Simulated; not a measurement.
# C3H5FO2: single point in a Gaussian basis from a Python script

The task is a single point in a Gaussian basis, for C3H5FO2.

Computed with an electronic-structure code through its Python package. Level of theory: CAM-B3LYP/cc-pVDZ.

## (1) The system

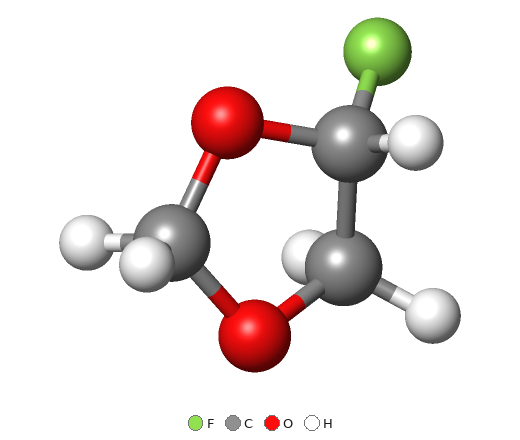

The structure that the script starts from, seen from a chosen angle (fluorine green, carbon grey, oxygen red, hydrogen white).

Input file c3h5fo2.xyz:

```xyz
11

F    -1.73920   -1.07960   -0.81720
C    -0.79310   -0.70920    0.07530
C    -0.69530    0.79020    0.16140
O     0.67120    1.02510    0.49030
C     1.36330   -0.06120   -0.12790
O     0.46870   -1.12980   -0.42890
H    -0.97940   -1.18830    1.04130
H    -1.35670    1.21930    0.91860
H    -0.91330    1.26440   -0.80190
H     2.14770   -0.41820    0.54580
H     1.82610    0.28730   -1.05670
```

## (2) Script

The input, energy_c3h5fo2.py:

```python
import dft
import numpy as np

mol = dft.Crystal.molecule_from_extxyz("c3h5fo2.xyz")

setup = (
    mol.calculation()
    .basis(gaussian="cc-pVDZ")
    .functional("cam_b3lyp")
    .accuracy("medium")
    .scf(lower_state_search="off")
    .forces()
)
print(setup.to_yaml())
data = setup.session().plan(threads=1).execute().report

for key in ("converged", "free_energy_ev", "reference_energy_ev", "n_frozen", "n_occupied", "n_virtual"):
    print(f"{key:22s} {data[key]}")

field = data["mean_field"]
print("<S^2> =", round(abs(field["state"]["spin_squared"]), 4), " all-electron relativity setting:", field["relativity"])
print("passes:", field["passes"])
if "symmetry" in field:
    print("occupied orbitals by irrep:", field["symmetry"]["occupied"])

symbols = [site.symbol for site in mol.cartesian_sites]
print("forces (eV/A)")
for symbol, f in zip(symbols, data["forces_ev_ang"]):
    print(f"  {symbol:2s} {f[0]:9.4f} {f[1]:9.4f} {f[2]:9.4f}")

charges = data["charge_distribution"]
dipole = np.array(charges["dipole_moment_e_ang"]) * 4.803205
print("dipole (D): {:.3f} {:.3f} {:.3f}, length {:.3f}".format(*dipole, np.linalg.norm(dipole)))
print("atom  Mulliken   Lowdin")
for symbol, m, l in zip(symbols, charges["mulliken_charges_e"], charges["lowdin_charges_e"]):
    print(f"{symbol:4s} {m:9.3f} {l:8.3f}")
```

## (3) Launch

On the command line:

```sh
$ python energy_c3h5fo2.py
```

Log:

```text
crystal:
  periodic: [false, false, false]
  atoms:
    - { symbol: F, position_ang: [-1.7392, -1.0796, -0.8172] }
    - { symbol: C, position_ang: [-0.7931, -0.7092, 0.0753] }
    - { symbol: C, position_ang: [-0.6953, 0.7902, 0.1614] }
    - { symbol: O, position_ang: [0.6712, 1.0251, 0.4903] }
    - { symbol: C, position_ang: [1.3633, -0.0612, -0.1279] }
    - { symbol: O, position_ang: [0.4687, -1.1298, -0.4289] }
    - { symbol: H, position_ang: [-0.9794, -1.1883, 1.0413] }
    - { symbol: H, position_ang: [-1.3567, 1.2193, 0.9186] }
    - { symbol: H, position_ang: [-0.9133, 1.2644, -0.8019] }
    - { symbol: H, position_ang: [2.1477, -0.4182, 0.5458] }
    - { symbol: H, position_ang: [1.8261, 0.2873, -1.0567] }
accuracy: medium
basis:
  gaussian:
    orbitals: cc-pVDZ
hamiltonian:
  xc: cam_b3lyp
scf:
  lower_state_search: "off"
output:
  forces: true

converged              True
free_energy_ev         -9999.261783895465
reference_energy_ev    -9999.261783895465
n_frozen               0
n_occupied             [24, 24]
n_virtual              [85, 85]
<S^2> = 0.0  all-electron relativity setting: none
passes: {'evaluations': 16, 'products': 0}
occupied orbitals by irrep: [{'A': 24}, {'A': 24}]
forces (eV/A)
  F    -0.4449   -0.2221   -0.0926
  C     0.7782   -0.3442   -0.6939
  C     0.6098    0.6064    0.1668
  O    -0.3672   -1.1696   -0.0456
  C     0.2661    0.1972   -0.1306
  O    -0.5299    1.2126    0.8420
  H    -0.2848   -0.2353    0.1821
  H     0.0623    0.1031    0.2419
  H    -0.3241   -0.1737   -0.3739
  H     0.1422    0.0066    0.2905
  H     0.0923    0.0190   -0.3865
dipole (D): 0.067 0.770 0.923, length 1.204
atom  Mulliken   Lowdin
F       -0.191    0.181
C        0.291   -0.284
C        0.129   -0.088
O       -0.328    0.174
C        0.287   -0.114
O       -0.316    0.179
H        0.010   -0.015
H        0.037    0.008
H        0.028   -0.002
H        0.030   -0.019
H        0.023   -0.022
```

Run time: 3.7 s. Hardware: 1 thread of Intel Xeon 6975P-C (Granite Rapids), shared host; peak memory 0.28 GiB.

Lines on the test bed's own set-up are left out of the output.

## (4) Size and end state of the run

The report of the run holds:

```
             item        value
SCF cycles in all           20
         orbitals          109
total energy (eV)  -9999.26178
```

## (5) Outcome

| quantity | value |
| --- | --- |
| total energy | -9999.2618 eV |
| largest force | 1.568 eV/Å |
| dipole moment | 1.20 D |

What this shows: Forces reach 1.57 eV/Å, so the atoms aren't at rest. Notes:
- The geometry is a force-field or estimated start, not a minimum of this method, and the basis set is short of its limit.
- The Löwdin charges here are taken after orthogonalising the functions within each atom; they differ from plain Löwdin charges, and their signs can be unphysical.
